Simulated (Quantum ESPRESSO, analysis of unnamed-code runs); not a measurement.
# Exciting V_B (−1) in BN (P6_3/mmc) with typed occupations (Quantum ESPRESSO), part 2 of 2

What does it cost to excite V_B (−1) in BN (P6_3/mmc), and how much of it does the lattice take up? Model: a cell of 96 host atoms with 1 B taken out.

Quantum ESPRESSO 7.5; Quantum ESPRESSO plane-wave DFT, PBE, GBRV 1.5 PBE potentials; Delta-SCF excited state of a defect supercell.

So far: Set-up; Relaxation of the ground state.

## Step 3: Relaxation with one electron moved

Level of this step: Quantum ESPRESSO plane-wave DFT, PBE, GBRV 1.5 PBE potentials; Delta-SCF by typed occupations, relaxation of all atoms (Quantum ESPRESSO).

With occupations typed band by band, the forces are those of the excited state. The program orders bands by energy in each iteration, so the occupations follow the order, not the orbital.

One spin-down electron is taken from bands 189 to 190, in equal parts and put into bands 191 to 192, in equal parts; the levels lie 1.58 eV apart.

Contents of pw.in:

```
&CONTROL
  calculation = 'relax'
  prefix = 'pwscf'
  outdir = './tmp'
  pseudo_dir = './pseudo'
  tprnfor = .true.
  disk_io = 'low'
  nstep = 90
  forc_conv_thr = 0.00047
  etot_conv_thr = 0.0001
/
&SYSTEM
  ibrav = 0
  nat = 95
  ntyp = 2
  ecutwfc = 45
  ecutrho = 360
  nbnd = 200
  occupations = 'from_input'
  nspin = 2
  starting_magnetization(1) = 0.1667
  starting_magnetization(2) = 0.1
  tot_charge = -1
  nosym = .true.
/
&ELECTRONS
  conv_thr = 1d-07
  electron_maxstep = 140
  mixing_beta = 0.25
  startingpot = 'file'
  startingwfc = 'file'
/
&IONS
  ion_dynamics = 'bfgs'
/
ATOMIC_SPECIES
B     10.8100 b_pbe_v1.4.uspp.F.UPF
N     14.0070 n_pbe_v1.2.uspp.F.UPF
CELL_PARAMETERS angstrom
   7.5120000000    4.3370560000    0.0000000000
  -7.5120000000    4.3370560000    0.0000000000
   0.0000000000    0.0000000000   13.3220000000
ATOMIC_POSITIONS crystal
B     -0.0003858571    0.3335319575    0.1276796596
B      0.1663033291    0.1668910550    0.1277237790
[... 33 atom lines left out ...]
N      0.3255039896    0.4928470634    0.3747997489
[... 16 atom lines left out ...]
B      0.6649861386   -0.0029581689    0.3748439606
[... 22 atom lines left out ...]
B      0.6640370431    0.5009452553    0.3747673674
B      0.8297404700    0.8323183635    0.3748741171
[... 3 atom lines left out ...]
N      0.4992817413    0.8404095695    0.3746559590
N      0.6730933794    0.6666336736    0.3749706371
[... 12 atom lines left out ...]
N      0.8330560432    0.5003124089    0.8748106443
K_POINTS gamma
OCCUPATIONS
1 1 1 1 1 1 1 1 1 1
1 1 1 1 1 1 1 1 1 1
1 1 1 1 1 1 1 1 1 1
1 1 1 1 1 1 1 1 1 1
1 1 1 1 1 1 1 1 1 1
1 1 1 1 1 1 1 1 1 1
1 1 1 1 1 1 1 1 1 1
1 1 1 1 1 1 1 1 1 1
1 1 1 1 1 1 1 1 1 1
1 1 1 1 1 1 1 1 1 1
1 1 1 1 1 1 1 1 1 1
1 1 1 1 1 1 1 1 1 1
1 1 1 1 1 1 1 1 1 1
1 1 1 1 1 1 1 1 1 1
1 1 1 1 1 1 1 1 1 1
1 1 1 1 1 1 1 1 1 1
1 1 1 1 1 1 1 1 1 1
1 1 1 1 1 1 1 1 1 1
1 1 1 1 1 1 1 1 1 1
1 1 0 0 0 0 0 0 0 0

1 1 1 1 1 1 1 1 1 1
1 1 1 1 1 1 1 1 1 1
1 1 1 1 1 1 1 1 1 1
1 1 1 1 1 1 1 1 1 1
1 1 1 1 1 1 1 1 1 1
1 1 1 1 1 1 1 1 1 1
1 1 1 1 1 1 1 1 1 1
1 1 1 1 1 1 1 1 1 1
1 1 1 1 1 1 1 1 1 1
1 1 1 1 1 1 1 1 1 1
1 1 1 1 1 1 1 1 1 1
1 1 1 1 1 1 1 1 1 1
1 1 1 1 1 1 1 1 1 1
1 1 1 1 1 1 1 1 1 1
1 1 1 1 1 1 1 1 1 1
1 1 1 1 1 1 1 1 1 1
1 1 1 1 1 1 1 1 1 1
1 1 1 1 1 1 1 1 1 1
1 1 1 1 1 1 1 1 0.5 0.5
0.5 0.5 0 0 0 0 0 0 0 0
```

Command:

```
$ OMP_NUM_THREADS=1 mpirun -n 4 pw.x -in pw.in > pw.out
```

Log:

```text
[shortened: banners, details of potentials and solvers, and blank lines are left out]
[banner, memory and clock lines left out]
     gamma-point specific algorithms are used
     one sub-group per band group will be used
     bravais-lattice index     =            0
     lattice parameter (alat)  =      16.3917  a.u.
     unit-cell volume          =    5857.9631 (a.u.)^3
     number of atoms/cell      =           95
     number of atomic types    =            2
     number of electrons       =       382.00
     number of Kohn-Sham states=          200
     kinetic-energy cutoff     =      45.0000  Ry
     charge density cutoff     =     360.0000  Ry
     scf convergence threshold =      1.0E-07
     mixing beta               =       0.2500
     number of iterations used =            8  plain     mixing
     energy convergence thresh.=      1.0E-04
     force convergence thresh. =      4.7E-04
     Exchange-correlation= SLA  PW   PBE  PBE
                           (   1   4   3   4   0   0   0)
     nstep                     =           90
     crystal axes: (cart. coord. in units of alat)
               a(1) = (   0.866025   0.500000   0.000000 )
               a(2) = (  -0.866025   0.500000   0.000000 )
               a(3) = (   0.000000   0.000000   1.535835 )
     PseudoPot. # 1 for B  read from file:
     b_pbe_v1.4.uspp.F.UPF
     Pseudo is Ultrasoft + core correction, Zval =  3.0
     PseudoPot. # 2 for N  read from file:
     n_pbe_v1.2.uspp.F.UPF
     Pseudo is Ultrasoft + core correction, Zval =  5.0
     atomic species   valence    mass     pseudopotential
     B                 3.00    10.81000     B ( 1.00)
     N                 5.00    14.00700     N ( 1.00)
     Starting magnetic structure
     atomic species   magnetization
     B               0.167
     N               0.100
     No symmetry found
     site n.     atom                  positions (alat units)
         1        B      tau(   1) = (  -0.2891813   0.1665731   0.1960948  )
[...]
number of k points=     1
                       cart. coord. in units 2pi/alat
        k(    1) = (   0.0000000   0.0000000   0.0000000), wk =   1.0000000
     Dense  grid:   337883 G-vectors     FFT dimensions: ( 100, 100, 160)
     Smooth grid:   119325 G-vectors     FFT dimensions: (  72,  72, 108)
     Occupations read from input
      Spin-up
        1.0000   1.0000   1.0000   1.0000   1.0000   1.0000   1.0000   1.0000
[...]
Spin-down
        1.0000   1.0000   1.0000   1.0000   1.0000   1.0000   1.0000   1.0000
[...]
Generating pointlists ...
     new r_m :   0.0666 (alat units)  1.0910 (a.u.) for type    1
     new r_m :   0.0666 (alat units)  1.0910 (a.u.) for type    2
[...]
-13.5820 -13.2001 -13.1837 -12.2522 -12.0635 -12.0614 -12.0612 -12.0564
[...]
k = 0.0000 0.0000 0.0000 ( 14940 PWs)   bands (ev):
   -13.5819 -13.1998 -13.1824 -12.1708 -12.0634 -12.0613 -12.0610 -12.0563
[...]
highest occupied, lowest unoccupied level (ev):     7.3671    8.6330
!    total energy              =   -1274.74214834 Ry
     estimated scf accuracy    <       0.00000007 Ry
[...]
total magnetization       =     2.00 Bohr mag/cell
     absolute magnetization    =     2.16 Bohr mag/cell
     convergence has been achieved in  12 iterations
     Forces acting on atoms (cartesian axes, Ry/au):
     atom    1 type  1   force =     0.00001695    0.00030638   -0.00014557
[...]
Total force =     0.080057     Total SCF correction =     0.000615
[...]
number of scf cycles    =   1
     number of bfgs steps    =   0
     energy             new  =   -1274.7421483364 Ry
     new trust radius        =       0.0285357165 bohr
[...]
ATOMIC_POSITIONS (crystal)
B               -0.0003665689        0.3335500519        0.1276738774
[...]
Self-consistent Calculation
[...]
k = 0.0000 0.0000 0.0000 ( 14940 PWs)   bands (ev):
[...]
k = 0.0000 0.0000 0.0000 ( 14940 PWs)   bands (ev):
[...]
highest occupied, lowest unoccupied level (ev):     7.2668    8.6325
!    total energy              =   -1274.74534402 Ry
[...]
convergence has been achieved in   7 iterations
     Forces acting on atoms (cartesian axes, Ry/au):
[...]
Total force =     0.003114     Total SCF correction =     0.000045
[...]
number of scf cycles    =   6
     number of bfgs steps    =   5
     energy             old  =   -1274.7453291938 Ry
     energy             new  =   -1274.7453440236 Ry
     CASE: energy            _new < energy            _old
     new trust radius        =       0.0008438258 bohr
[...]
ATOMIC_POSITIONS (crystal)
[...]
Self-consistent Calculation
[...]
k = 0.0000 0.0000 0.0000 ( 14940 PWs)   bands (ev):
   -13.5831 -13.2006 -13.1842 -12.2581 -12.0645 -12.0623 -12.0623 -12.0573
[...]
k = 0.0000 0.0000 0.0000 ( 14940 PWs)   bands (ev):
   -13.5830 -13.2003 -13.1829 -12.1751 -12.0643 -12.0621 -12.0621 -12.0572
[...]
highest occupied, lowest unoccupied level (ev):     7.2656    8.6324
!    total energy              =   -1274.74534797 Ry
[...]
convergence has been achieved in   7 iterations
     Forces acting on atoms (cartesian axes, Ry/au):
     atom    1 type  1   force =     0.00001111    0.00006579   -0.00006279
[...]
Total force =     0.001727     Total SCF correction =     0.000022
[...]
bfgs converged in   7 scf cycles and   6 bfgs steps
[...]
End of BFGS Geometry Optimization
     Final energy             =   -1274.7453479725 Ry
[...]
ATOMIC_POSITIONS (crystal)
B               -0.0003459467        0.3335657001        0.1276401020
```

Step by step:

| step | energy less that of the first step (eV) |
| --- | --- |
| 0 | 0.0000 |
| 1 | -0.0315 |
| 2 | -0.0388 |
| 3 | -0.0415 |
| 4 | -0.0433 |
| 5 | -0.0435 |
| 6 | -0.0435 |

The atoms that moved most (Å):

| atom | dx | dy | dz | length |
| --- | --- | --- | --- | --- |
| B30 | -0.005 | 0.018 | -0.001 | 0.019 |
| B53 | -0.018 | -0.005 | 0.000 | 0.018 |
| B29 | 0.013 | -0.013 | 0.000 | 0.018 |
| B76 | 0.005 | 0.018 | 0.001 | 0.018 |
| B77 | 0.018 | -0.005 | 0.000 | 0.018 |
| B6 | -0.013 | -0.013 | 0.000 | 0.018 |
| N83 | 0.010 | 0.004 | 0.001 | 0.011 |
| N12 | -0.010 | 0.004 | -0.001 | 0.011 |

From the first step to the last the energy fell by 0.044 eV, and the largest move was 0.019 Å (B30 and 5 other atoms alike).

## Step 4: Single points along the line

The straight line between the two minima reduces the change of structure to one coordinate; points past both ends test how harmonic the wells are.

R(λ) = R₀ + λ (R₁ − R₀), centre of mass held: λ = 0 is the minimum of the ground state, λ = 1 that of the excited state. One of the runs, excited state at λ = 0:

Changes to pw.in since step 3:

```diff
@@ -1,3 +1,3 @@
 &CONTROL
-  calculation = 'relax'
+  calculation = 'scf'
   prefix = 'pwscf'
@@ -7,5 +7,2 @@
   disk_io = 'low'
-  nstep = 90
-  forc_conv_thr = 0.00047
-  etot_conv_thr = 0.0001
 /
@@ -31,5 +28,2 @@
   startingwfc = 'file'
-/
-&IONS
-  ion_dynamics = 'bfgs'
 /
```

Log:

```text
[shortened: banners, details of potentials and solvers, and blank lines are left out]
[banner, memory and clock lines left out]
     gamma-point specific algorithms are used
     one sub-group per band group will be used
     bravais-lattice index     =            0
     lattice parameter (alat)  =      16.3917  a.u.
     unit-cell volume          =    5857.9631 (a.u.)^3
     number of atoms/cell      =           95
     number of atomic types    =            2
     number of electrons       =       382.00
     number of Kohn-Sham states=          200
     kinetic-energy cutoff     =      45.0000  Ry
     charge density cutoff     =     360.0000  Ry
     scf convergence threshold =      1.0E-07
     mixing beta               =       0.2500
     number of iterations used =            8  plain     mixing
     Exchange-correlation= SLA  PW   PBE  PBE
                           (   1   4   3   4   0   0   0)
     crystal axes: (cart. coord. in units of alat)
[...]
total energy              =   -1274.74217323 Ry
     estimated scf accuracy    <       0.05391425 Ry
     total magnetization       =     2.00 Bohr mag/cell
[...]
iteration #  9     ecut=    45.00 Ry     beta= 0.25
[...]
k = 0.0000 0.0000 0.0000 ( 14940 PWs)   bands (ev):
   -13.5821 -13.2001 -13.1837 -12.2523 -12.0636 -12.0615 -12.0612 -12.0564
[...]
k = 0.0000 0.0000 0.0000 ( 14940 PWs)   bands (ev):
   -13.5820 -13.1998 -13.1824 -12.1707 -12.0635 -12.0614 -12.0611 -12.0563
[...]
highest occupied, lowest unoccupied level (ev):     7.3676    8.6330
!    total energy              =   -1274.74214839 Ry
     estimated scf accuracy    <       0.00000005 Ry
[...]
total magnetization       =     2.00 Bohr mag/cell
     absolute magnetization    =     2.17 Bohr mag/cell
     convergence has been achieved in   9 iterations
     Forces acting on atoms (cartesian axes, Ry/au):
     atom    1 type  1   force =     0.00001822    0.00031406   -0.00014669
[...]
Total force =     0.080078     Total SCF correction =     0.000565
```

Energies over each state's relaxed minimum (eV):

| λ | Q (amu½ Å) | excited state | ground state |
| --- | --- | --- | --- |
| -0.4 | -0.078 | 0.0861 | 0.0076 |
| 0 | 0.000 | 0.0435 | 0.0000 |
| 0.5 | 0.097 | 0.0106 | 0.0113 |
| 1 | 0.195 | 0.0000 | 0.0452 |
| 1.4 | 0.273 | 0.0073 | 0.0885 |

## Step 5: Configuration-coordinate diagram

Each curve is fitted by a parabola E = ½ Ω² Q² through its minimum; S = relaxation energy / ħΩ.

ΔQ = 0.195 amu½ Å, ΔR = 0.057 Å, modal mass 11.7 amu.

| state | ħΩ (meV) | relaxation energy (eV) | S | largest miss (meV) |
| --- | --- | --- | --- | --- |
| excited state | 98.3 | 0.044 | 0.44 | 0.3 |
| ground state | 99.7 | 0.045 | 0.45 | 0.4 |

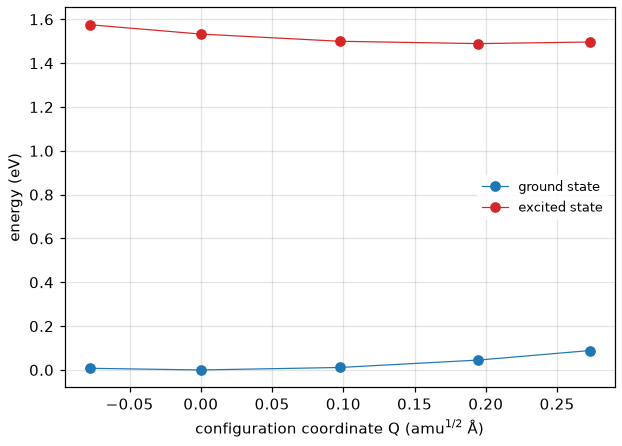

The computed points of both states, on one scale.

## Step 6: Results

* relaxed excitation energy (PBE): 1.49 eV
* vertical energy up: 1.53 eV
* vertical energy down: 1.44 eV
* ΔQ: 0.19 amu½ Å
* Huang–Rhys factor on the line (ground state): 0.5

In words: The relaxed excitation costs 1.49 eV, with vertical energies of 1.53 eV up and 1.44 eV down. From the minimum of the ground state to that of the excited state the largest moves are about 0.02 Å, by 6 B atoms, 2.5 Å from the defect's centre. The vertical energy up is 0.04 eV below the difference of the two Kohn–Sham levels. Both levels gather near the centre or stand apart from the bands in the table of levels, so this is read as a transition between defect levels. The occupation is shared over close levels; a relaxation onto one of them, such as a Jahn–Teller distortion, wasn't tried, so ΔQ and S leave it out. No dipole was computed. Other multiplets of this configuration, such as singlets, are out of reach. Limits: one start from small random displacements, which can miss a deeper distorted minimum; one cell of 95 atoms at the zone centre, images 8.7 Å apart; that one point can miss the host's band edges, so a level near an edge may be bound by the sampling alone; PBE makes the gap too small and tends to spread out bound carriers.

[Logs are printed without paths, hosts, clocks, repeated set-up lines and the standing remarks that a program may print on its own settings, such as how far it seeks lower states.]

[Hosts, paths, dates, database ids (printed as entryN), source tags and the programs' standing remarks are cut or masked in the printed files.]
